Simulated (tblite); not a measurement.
## C$_{8}$H$_{12}$N$_{2}$: geometry relaxation

The run: geometry relaxation of C$_{8}$H$_{12}$N$_{2}$, SMILES CC(C)C[C@@H](N)C#CC#N. Method and program: GFN2-xTB geometry optimisation, gas phase (tblite 0.8.0).

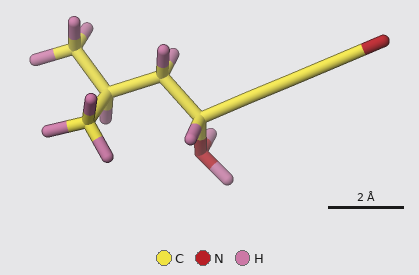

*The input geometry (stick view, seen on its broad side).*

Bond lengths as drawn: C–C 1.20 to 1.55 Å, C–H 1.08 to 1.11 Å, C–N 1.15 to 1.45 Å and H–N 1.01 to 1.02 Å.

### Summary

```csv
quantity,value
outcome,converged
total energy,−788.7197 eV
hardware,"1 CPU thread, shared host"
wall time,1.1 s
peak memory,0.2 GiB
```

### Input file
```
{"job": {"xc": "GFN2-xTB", "basis": "xTB", "kind": "relax"}, "charge": 0, "multiplicity": 1}
C     -2.609800    -0.139000    -0.879200
C     -1.529100    -0.218700     0.180100
C     -1.824200     0.751400     1.327200
C     -0.147100     0.046200    -0.463600
C      1.060300    -0.093800     0.498800
N      1.128800    -1.430700     1.064100
C      2.311200     0.189100    -0.239800
C      3.335600     0.423200    -0.824800
C      4.642800     0.712500    -1.589900
N      5.617700     0.936500    -2.159300
H     -3.603900    -0.359600    -0.449900
H     -2.440400    -0.861300    -1.679800
H     -2.666300     0.865100    -1.313500
H     -1.540400    -1.241700     0.595700
H     -1.147600     0.631800     2.165400
H     -2.848800     0.595800     1.721800
H     -1.761700     1.796600     0.986100
H     -0.019900    -0.657400    -1.301400
H     -0.145600     1.049900    -0.887800
H      0.973800     0.634600     1.313000
H      1.959600    -1.496500     1.658600
H      1.244500    -2.114500     0.324200
```

The first line tells a small driver script what to run in tblite; the rest is the geometry in Å.

Launched with:
```bash
OMP_NUM_THREADS=1 python <driver script> task.json out
```

### Log
```
step      E/eV     max force
  0    -788.11056    4.674
  1    -788.28904    5.497
  2    -788.56306    1.721
  3    -788.60047    2.292
  4    -788.63253    1.945
  5    -788.65904    0.673
  6    -788.67323    0.376
  7    -788.68358    0.405
  8    -788.69054    0.215
  9    -788.69636    0.199
 10    -788.69947    0.148
 11    -788.70167    0.127
 12    -788.70341    0.122
 13    -788.70513    0.102
 14    -788.70658    0.102
 15    -788.70770    0.098
 16    -788.70865    0.088
 17    -788.70956    0.078
 18    -788.71030    0.069
 19    -788.71083    0.061
 20    -788.71127    0.053
 21    -788.71169    0.058
 22    -788.71204    0.053
 23    -788.71232    0.041
 24    -788.71256    0.034
 25    -788.71256    0.034
 26    -788.71267    0.030
 27    -788.71274    0.150
 28    -788.71295    0.049
 29    -788.71301    0.075
 30    -788.71317    0.022
 31    -788.71337    0.026
 32    -788.71351    0.035
 33    -788.71365    0.045
 34    -788.71381    0.045
 35    -788.71395    0.035
 36    -788.71407    0.024
 37    -788.71417    0.029
 38    -788.71427    0.033
 39    -788.71436    0.034
 40    -788.71447    0.031
 41    -788.71460    0.031
 42    -788.71475    0.029
 43    -788.71492    0.042
 44    -788.71507    0.035
 45    -788.71518    0.023
 46    -788.71526    0.022
 47    -788.71536    0.031
 48    -788.71547    0.039
 49    -788.71557    0.028
 50    -788.71564    0.017
 51    -788.71569    0.015
 52    -788.71573    0.021
 53    -788.71579    0.021
 54    -788.71586    0.022
 55    -788.71594    0.025
 56    -788.71606    0.033
 57    -788.71619    0.043
 58    -788.71633    0.035
 59    -788.71646    0.024
 60    -788.71658    0.023
 61    -788.71668    0.028
 62    -788.71676    0.024
 63    -788.71682    0.018
 64    -788.71688    0.016
 65    -788.71695    0.021
 66    -788.71703    0.024
 67    -788.71709    0.018
 68    -788.71715    0.022
 69    -788.71722    0.022
 70    -788.71731    0.034
 71    -788.71740    0.030
 72    -788.71747    0.019
 73    -788.71752    0.017
 74    -788.71757    0.018
 75    -788.71761    0.021
 76    -788.71765    0.013
 77    -788.71768    0.013
 78    -788.71773    0.017
 79    -788.71780    0.031
 80    -788.71791    0.036
 81    -788.71803    0.025
 82    -788.71812    0.022
 83    -788.71820    0.020
 84    -788.71827    0.026
 85    -788.71834    0.022
 86    -788.71838    0.015
 87    -788.71841    0.011
 88    -788.71843    0.012
 89    -788.71845    0.012
 90    -788.71846    0.009
 91    -788.71846    0.025
 92    -788.71847    0.017
 93    -788.71848    0.016
 94    -788.71849    0.032
 95    -788.71851    0.013
 96    -788.71852    0.011
 97    -788.71855    0.008
 98    -788.71859    0.010
 99    -788.71865    0.013
100    -788.71868    0.013
101    -788.71871    0.012
102    -788.71873    0.012
103    -788.71876    0.010
104    -788.71878    0.007
105    -788.71879    0.008
106    -788.71880    0.010
107    -788.71883    0.009
108    -788.71886    0.011
109    -788.71888    0.010
110    -788.71889    0.009
111    -788.71891    0.008
112    -788.71892    0.008
113    -788.71894    0.009
114    -788.71895    0.007
115    -788.71896    0.005
116    -788.71896    0.005
117    -788.71897    0.006
118    -788.71897    0.007
119    -788.71898    0.008
120    -788.71899    0.010
121    -788.71901    0.010
122    -788.71902    0.011
123    -788.71905    0.010
124    -788.71907    0.012
125    -788.71910    0.010
126    -788.71912    0.009
127    -788.71915    0.009
128    -788.71917    0.010
129    -788.71920    0.010
130    -788.71922    0.011
131    -788.71924    0.014
132    -788.71927    0.015
133    -788.71930    0.015
134    -788.71934    0.015
135    -788.71941    0.018
136    -788.71950    0.019
137    -788.71957    0.019
138    -788.71962    0.014
139    -788.71965    0.012
140    -788.71967    0.011
141    -788.71969    0.008
142    -788.71970    0.007
143    -788.71972    0.006
144    -788.71972    0.006
145    -788.71973    0.004
146    -788.71973    0.004
147    -788.71974    0.004
```

### Trajectory as extended XYZ (Å, eV, eV/Å), 10 of the 12 frames kept, from step=0 to step=147
```
22
Properties=species:S:1:pos:R:3:forces:R:3 step=0 energy=-788.11056
C    -2.6098   -0.1390   -0.8792   -0.7200   0.1020  -0.1900
C    -1.5291   -0.2187    0.1801    0.4130  -0.2490   0.5080
C    -1.8242    0.7514    1.3272   -0.5900   0.3920   0.0030
C    -0.1471    0.0462   -0.4636   -0.0950  -0.2540   0.0710
C     1.0603   -0.0938    0.4988    0.2740  -0.0290  -0.7260
N     1.1288   -1.4307    1.0641    0.2710  -0.0280   0.3620
C     2.3112    0.1891   -0.2398   -0.5020   0.3640   0.1160
C     3.3356    0.4232   -0.8248    3.9640   0.8250  -2.3360
C     4.6428    0.7125   -1.5899   -3.0360  -0.7070   1.8080
N     5.6177    0.9365   -2.1593   -1.0960  -0.2530   0.6350
H    -3.6039   -0.3596   -0.4499    0.4820   0.0820  -0.1050
H    -2.4404   -0.8613   -1.6798    0.0540   0.1280   0.0630
H    -2.6663    0.8651   -1.3135    0.0890  -0.2060   0.0430
H    -1.5404   -1.2417    0.5957    0.1610   0.2470  -0.0890
H    -1.1476    0.6318    2.1654    0.1280  -0.1230  -0.0330
H    -2.8488    0.5958    1.7218    0.5450   0.0180  -0.3160
H    -1.7617    1.7966    0.9861   -0.0140  -0.3630   0.0460
H    -0.0199   -0.6574   -1.3014    0.0360   0.1090   0.2360
H    -0.1456    1.0499   -0.8878    0.0520   0.1080   0.0330
H     0.9738    0.6346    1.3130    0.0080  -0.0550   0.0050
H     1.9596   -1.4965    1.6586   -0.3250  -0.0530  -0.0690
H     1.2445   -2.1145    0.3242   -0.0970  -0.0580  -0.0650
22
Properties=species:S:1:pos:R:3:forces:R:3 step=13 energy=-788.70513
C    -2.5964   -0.1394   -0.8735    0.0330  -0.0160   0.0260
C    -1.5014   -0.2207    0.1904    0.0760   0.0040   0.0040
C    -1.8102    0.7572    1.3208    0.0210  -0.0020   0.0050
C    -0.1441    0.0506   -0.4710    0.0410   0.0200  -0.0130
C     1.0763   -0.0839    0.4607   -0.0660  -0.0100  -0.0270
N     1.1420   -1.4207    1.0424    0.0230   0.0710  -0.0540
C     2.2798    0.2548   -0.2878    0.0590  -0.0380   0.0630
C     3.3414    0.4199   -0.8451   -0.0620   0.0050  -0.0050
C     4.5030    0.6776   -1.5083    0.0160   0.0080  -0.0440
N     5.4803    0.8986   -2.0731   -0.0540  -0.0270   0.0500
H    -3.5643   -0.3586   -0.4304   -0.0230  -0.0140  -0.0190
H    -2.4164   -0.8514   -1.6759   -0.0010   0.0000   0.0060
H    -2.6363    0.8598   -1.3038    0.0100  -0.0150   0.0100
H    -1.4816   -1.2317    0.6070    0.0100  -0.0190  -0.0010
H    -1.1259    0.6254    2.1546    0.0130   0.0050  -0.0180
H    -2.8190    0.5822    1.6870   -0.0020   0.0130   0.0230
H    -1.7500    1.7864    0.9720    0.0220  -0.0010  -0.0130
H    -0.0174   -0.6534   -1.2993    0.0100   0.0240   0.0170
H    -0.1398    1.0602   -0.8896   -0.0140   0.0040   0.0020
H     0.9965    0.6370    1.2880   -0.0610  -0.0780  -0.0240
H     1.9403   -1.5029    1.6634   -0.0310  -0.0070  -0.0090
H     1.2327   -2.1276    0.3175   -0.0190   0.0730   0.0200
22
Properties=species:S:1:pos:R:3:forces:R:3 step=26 energy=-788.71267
C    -2.5876   -0.1507   -0.8682    0.0050  -0.0060   0.0050
C    -1.4880   -0.2256    0.1902   -0.0100   0.0020   0.0040
C    -1.7914    0.7570    1.3187   -0.0020   0.0060  -0.0020
C    -0.1398    0.0590   -0.4800   -0.0170   0.0140  -0.0040
C     1.0633   -0.0765    0.4661   -0.0080   0.0060  -0.0030
N     1.1236   -1.4171    1.0327   -0.0060   0.0020   0.0040
C     2.2777    0.2677   -0.2559    0.0080  -0.0040  -0.0210
C     3.3155    0.4237   -0.8572   -0.0060   0.0090   0.0280
C     4.4827    0.6717   -1.5121    0.0230   0.0070  -0.0100
N     5.4716    0.8822   -2.0595   -0.0130  -0.0130  -0.0020
H    -3.5580   -0.3728   -0.4304    0.0160  -0.0090   0.0000
H    -2.4039   -0.8602   -1.6722   -0.0050   0.0010   0.0060
H    -2.6261    0.8500   -1.2956   -0.0170  -0.0200  -0.0060
H    -1.4547   -1.2359    0.6085   -0.0060  -0.0020  -0.0040
H    -1.1040    0.6304    2.1507    0.0080  -0.0030  -0.0140
H    -2.7987    0.5903    1.6937    0.0030  -0.0030  -0.0010
H    -1.7285    1.7830    0.9608    0.0120   0.0060   0.0010
H    -0.0063   -0.6382   -1.3119    0.0120   0.0010   0.0070
H    -0.1446    1.0705   -0.8919    0.0020   0.0230  -0.0010
H     0.9528    0.6298    1.2990    0.0090  -0.0090   0.0110
H     1.9149   -1.5060    1.6602   -0.0060  -0.0220   0.0100
H     1.2193   -2.1130    0.3000    0.0000   0.0160  -0.0060
22
Properties=species:S:1:pos:R:3:forces:R:3 step=53 energy=-788.71579
C    -2.5872   -0.1789   -0.8611    0.0010  -0.0020  -0.0010
C    -1.4781   -0.2159    0.1876    0.0020   0.0010   0.0060
C    -1.7863    0.7689    1.3121   -0.0070   0.0080   0.0080
C    -0.1360    0.0924   -0.4829   -0.0030   0.0020   0.0020
C     1.0611   -0.0693    0.4681   -0.0160  -0.0020   0.0080
N     1.0973   -1.4224    1.0069    0.0080  -0.0020  -0.0040
C     2.2821    0.2745   -0.2404    0.0040  -0.0070   0.0000
C     3.3258    0.4321   -0.8305   -0.0050  -0.0040  -0.0030
C     4.4862    0.6613   -1.5029    0.0170   0.0010  -0.0110
N     5.4653    0.8483   -2.0753    0.0200   0.0030  -0.0050
H    -3.5444   -0.4275   -0.4097   -0.0060  -0.0040  -0.0040
H    -2.3906   -0.8906   -1.6596   -0.0020  -0.0050  -0.0050
H    -2.6626    0.8147   -1.2985   -0.0030   0.0030  -0.0020
H    -1.4211   -1.2222    0.6124   -0.0030  -0.0050   0.0030
H    -1.0979    0.6431    2.1431    0.0000   0.0010   0.0060
H    -2.7929    0.6029    1.6872   -0.0140  -0.0030   0.0060
H    -1.7206    1.7946    0.9542   -0.0060   0.0080  -0.0100
H     0.0033   -0.5850   -1.3298    0.0010   0.0040   0.0010
H    -0.1427    1.1143   -0.8691    0.0010   0.0020   0.0030
H     0.9521    0.6198    1.3147    0.0050   0.0040   0.0080
H     1.8656   -1.5350    1.6585    0.0050  -0.0030   0.0000
H     1.2110   -2.1007    0.2607   -0.0010   0.0000  -0.0050
22
Properties=species:S:1:pos:R:3:forces:R:3 step=66 energy=-788.71703
C    -2.5831   -0.1999   -0.8548    0.0000   0.0000   0.0000
C    -1.4751   -0.2075    0.1965   -0.0090   0.0020   0.0080
C    -1.8053    0.7835    1.3100   -0.0050   0.0060   0.0030
C    -0.1356    0.1186   -0.4715    0.0020   0.0000   0.0070
C     1.0670   -0.0674    0.4686    0.0240   0.0040   0.0000
N     1.0964   -1.4299    0.9833   -0.0060  -0.0070  -0.0010
C     2.2882    0.2736   -0.2446    0.0030  -0.0120  -0.0020
C     3.3300    0.4153   -0.8428    0.0120   0.0110   0.0010
C     4.4973    0.6421   -1.5070   -0.0120   0.0040   0.0120
N     5.4844    0.8319   -2.0651   -0.0130  -0.0100   0.0030
H    -3.5354   -0.4687   -0.4038    0.0040   0.0010  -0.0040
H    -2.3704   -0.9107   -1.6503    0.0020   0.0020   0.0030
H    -2.6810    0.7902   -1.2960    0.0020  -0.0040  -0.0030
H    -1.4016   -1.2091    0.6301   -0.0030   0.0000   0.0030
H    -1.1190    0.6793    2.1459    0.0050   0.0030  -0.0050
H    -2.8116    0.6064    1.6819    0.0010  -0.0100   0.0040
H    -1.7551    1.8060    0.9402   -0.0030   0.0040  -0.0030
H     0.0018   -0.5384   -1.3344   -0.0060   0.0060  -0.0050
H    -0.1438    1.1499   -0.8313    0.0010  -0.0030  -0.0100
H     0.9726    0.6083    1.3278   -0.0080   0.0040   0.0050
H     1.8589   -1.5604    1.6384    0.0070   0.0100  -0.0120
H     1.2100   -2.0938    0.2245    0.0000  -0.0120  -0.0040
22
Properties=species:S:1:pos:R:3:forces:R:3 step=80 energy=-788.71791
C    -2.5784   -0.2131   -0.8521    0.0070   0.0050   0.0040
C    -1.4754   -0.1985    0.2047    0.0130  -0.0060  -0.0030
C    -1.8198    0.7975    1.3097    0.0040  -0.0040  -0.0070
C    -0.1364    0.1328   -0.4637   -0.0030   0.0090   0.0030
C     1.0703   -0.0695    0.4687   -0.0350  -0.0070   0.0050
N     1.0998   -1.4394    0.9657    0.0140   0.0020  -0.0100
C     2.2901    0.2741   -0.2434   -0.0010   0.0120   0.0130
C     3.3360    0.4217   -0.8326   -0.0200  -0.0100   0.0080
C     4.5032    0.6344   -1.4987    0.0170   0.0020  -0.0140
N     5.4900    0.8046   -2.0633    0.0120   0.0050  -0.0040
H    -3.5307   -0.4898   -0.4063    0.0060   0.0000   0.0060
H    -2.3507   -0.9270   -1.6406   -0.0060   0.0000   0.0040
H    -2.6852    0.7721   -1.3018    0.0010   0.0030  -0.0060
H    -1.3912   -1.1954    0.6467   -0.0110  -0.0100   0.0070
H    -1.1214    0.7213    2.1389    0.0020   0.0070  -0.0100
H    -2.8166    0.5973    1.6956    0.0030  -0.0070  -0.0020
H    -1.8015    1.8168    0.9278    0.0010  -0.0020  -0.0030
H    -0.0057   -0.5116   -1.3381    0.0020   0.0100   0.0230
H    -0.1428    1.1689   -0.8096    0.0020   0.0010  -0.0070
H     0.9792    0.5936    1.3388    0.0010   0.0000  -0.0110
H     1.8767   -1.5768    1.6024   -0.0010  -0.0100   0.0030
H     1.2000   -2.0946    0.1969   -0.0060   0.0010   0.0000
22
Properties=species:S:1:pos:R:3:forces:R:3 step=93 energy=-788.71848
C    -2.5734   -0.2242   -0.8482   -0.0030   0.0000  -0.0010
C    -1.4726   -0.1941    0.2100   -0.0030  -0.0010   0.0010
C    -1.8285    0.8077    1.3053   -0.0010   0.0010   0.0000
C    -0.1352    0.1460   -0.4557    0.0000   0.0000   0.0020
C     1.0706   -0.0676    0.4739    0.0090  -0.0020  -0.0020
N     1.1015   -1.4457    0.9471   -0.0020  -0.0040   0.0020
C     2.2917    0.2838   -0.2333   -0.0090  -0.0030   0.0030
C     3.3368    0.4206   -0.8266    0.0140   0.0020  -0.0080
C     4.5061    0.6250   -1.4937   -0.0100   0.0010   0.0070
N     5.4945    0.7864   -2.0582    0.0020   0.0040   0.0000
H    -3.5240   -0.5024   -0.3996   -0.0020   0.0030   0.0010
H    -2.3418   -0.9444   -1.6297   -0.0030  -0.0030   0.0010
H    -2.6854    0.7560   -1.3075    0.0000   0.0000  -0.0030
H    -1.3835   -1.1873    0.6598    0.0040  -0.0010   0.0000
H    -1.1165    0.7642    2.1250    0.0020   0.0030  -0.0010
H    -2.8138    0.5857    1.7082    0.0010   0.0000   0.0010
H    -1.8428    1.8208    0.9073   -0.0020   0.0020   0.0010
H    -0.0033   -0.4904   -1.3349    0.0010   0.0010  -0.0010
H    -0.1428    1.1850   -0.7927    0.0030   0.0010  -0.0010
H     0.9804    0.5820    1.3538   -0.0010  -0.0010  -0.0020
H     1.8861   -1.6002    1.5702   -0.0010   0.0010   0.0030
H     1.1855   -2.0874    0.1654    0.0010  -0.0040  -0.0020
22
Properties=species:S:1:pos:R:3:forces:R:3 step=120 energy=-788.71899
C    -2.5724   -0.2335   -0.8422    0.0020   0.0020   0.0030
C    -1.4714   -0.1874    0.2154    0.0030   0.0010   0.0000
C    -1.8314    0.8248    1.2998   -0.0010  -0.0010   0.0010
C    -0.1346    0.1512   -0.4531    0.0020  -0.0010   0.0000
C     1.0725   -0.0825    0.4704    0.0000  -0.0020   0.0020
N     1.0949   -1.4665    0.9264   -0.0050  -0.0030   0.0020
C     2.2945    0.2724   -0.2328   -0.0020   0.0040   0.0000
C     3.3407    0.4197   -0.8217    0.0000   0.0010  -0.0010
C     4.5101    0.6382   -1.4834    0.0020   0.0010  -0.0020
N     5.4987    0.8134   -2.0435    0.0010   0.0020   0.0010
H    -3.5276   -0.4817   -0.3859    0.0020  -0.0030  -0.0010
H    -2.3515   -0.9816   -1.6004   -0.0040   0.0020   0.0020
H    -2.6684    0.7337   -1.3320   -0.0020  -0.0010  -0.0020
H    -1.3773   -1.1755    0.6756    0.0010   0.0020   0.0000
H    -1.0994    0.8206    2.1029    0.0060  -0.0010  -0.0020
H    -2.7989    0.5806    1.7317   -0.0080   0.0040  -0.0040
H    -1.8864    1.8289    0.8830    0.0010   0.0010  -0.0010
H    -0.0099   -0.4754   -1.3403   -0.0030  -0.0030   0.0000
H    -0.1356    1.1942   -0.7778    0.0020  -0.0020   0.0000
H     0.9874    0.5567    1.3584   -0.0010  -0.0030   0.0050
H     1.8711   -1.6315    1.5572    0.0010   0.0020  -0.0040
H     1.1844   -2.0994    0.1381    0.0010  -0.0010   0.0000
22
Properties=species:S:1:pos:R:3:forces:R:3 step=133 energy=-788.71930
C    -2.5721   -0.2424   -0.8347   -0.0010   0.0050  -0.0010
C    -1.4716   -0.1791    0.2222   -0.0060  -0.0040   0.0070
C    -1.8290    0.8488    1.2925    0.0010   0.0030   0.0060
C    -0.1341    0.1463   -0.4509   -0.0070  -0.0060   0.0010
C     1.0719   -0.1000    0.4703   -0.0020   0.0030  -0.0040
N     1.0926   -1.4910    0.9049    0.0050   0.0090  -0.0020
C     2.2936    0.2677   -0.2272    0.0020  -0.0050   0.0020
C     3.3372    0.4270   -0.8178    0.0020   0.0010   0.0060
C     4.5075    0.6598   -1.4732   -0.0010   0.0020   0.0020
N     5.4980    0.8479   -2.0259   -0.0030   0.0000  -0.0010
H    -3.5284   -0.4797   -0.3749    0.0040  -0.0010   0.0000
H    -2.3515   -1.0059   -1.5775   -0.0080   0.0020   0.0020
H    -2.6651    0.7149   -1.3439   -0.0040   0.0040  -0.0010
H    -1.3781   -1.1603    0.6967    0.0010  -0.0070   0.0060
H    -1.0932    0.8549    2.0922   -0.0010   0.0050   0.0020
H    -2.7950    0.6117    1.7321   -0.0010   0.0010  -0.0090
H    -1.8848    1.8478    0.8633    0.0010  -0.0070  -0.0070
H    -0.0187   -0.4861   -1.3352    0.0050   0.0110  -0.0090
H    -0.1262    1.1883   -0.7786    0.0050  -0.0090   0.0000
H     0.9849    0.5247    1.3686    0.0040  -0.0020  -0.0030
H     1.8668   -1.6642    1.5359    0.0020  -0.0080  -0.0050
H     1.1848   -2.1119    0.1072    0.0030   0.0040   0.0080
22
Properties=species:S:1:pos:R:3:forces:R:3 step=147 energy=-788.71974
C    -2.5760   -0.2506   -0.8213   -0.0010   0.0000   0.0000
C    -1.4728   -0.1741    0.2320    0.0000  -0.0010  -0.0010
C    -1.8243    0.8806    1.2780    0.0000   0.0000   0.0000
C    -0.1340    0.1314   -0.4481    0.0020   0.0000  -0.0010
C     1.0723   -0.1276    0.4691    0.0010   0.0010   0.0010
N     1.0966   -1.5256    0.8796    0.0000   0.0000   0.0000
C     2.2936    0.2576   -0.2194   -0.0020   0.0000  -0.0010
C     3.3370    0.4393   -0.8034    0.0030  -0.0020   0.0000
C     4.5049    0.6948   -1.4547    0.0010   0.0000   0.0010
N     5.4926    0.9023   -2.0052   -0.0010   0.0010   0.0000
H    -3.5332   -0.4691   -0.3541    0.0000  -0.0020   0.0010
H    -2.3655   -1.0319   -1.5482    0.0000   0.0000  -0.0010
H    -2.6619    0.6965   -1.3505   -0.0020   0.0010  -0.0010
H    -1.3844   -1.1460    0.7268   -0.0010  -0.0010   0.0010
H    -1.0890    0.9054    2.0780    0.0000   0.0000  -0.0010
H    -2.7921    0.6590    1.7215    0.0000   0.0020   0.0020
H    -1.8755    1.8679    0.8222   -0.0010   0.0000   0.0010
H    -0.0287   -0.5021   -1.3328    0.0010   0.0000  -0.0010
H    -0.1136    1.1726   -0.7774   -0.0010   0.0010  -0.0010
H     0.9828    0.4809    1.3782    0.0000   0.0000   0.0020
H     1.8734   -1.7098    1.5044    0.0000   0.0010   0.0000
H     1.1875   -2.1323    0.0711    0.0000  -0.0010   0.0000
```

Hardware: one thread of Arm Neoverse V1. The machine was shared with other jobs.
